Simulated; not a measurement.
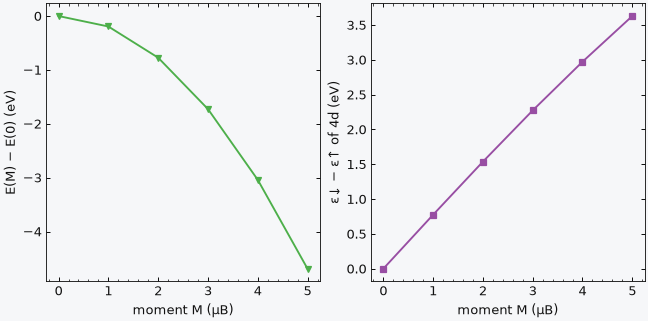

For Ru³⁺ in [Kr] 4d5, the spin moment of the 4d shell is fixed at a series of values. All numbers are computed, not measured: scalar-relativistic Kohn-Sham, BLYP, spin-polarised, spherical densities, point nucleus (the in-house radial solver). The plot shows the energy and the exchange splitting.

> What is the spin-polarisation energy, and which exchange integral follows?

The energy falls with the moment, to −4.69 eV at M = 5 μB, the largest moment run, in line with Hund's first rule (at fractional spins the functional's fractional-spin error adds to the fall). A fit E = −I M²/4 gives an exchange integral I of about 0.75 eV, and the exchange splitting grows nearly in proportion to M, to 3.63 eV (0.73 eV per μB).

Time and hardware: 6 timed runs behind this took 0.19 s of wall time each, on one thread (processor not recorded).
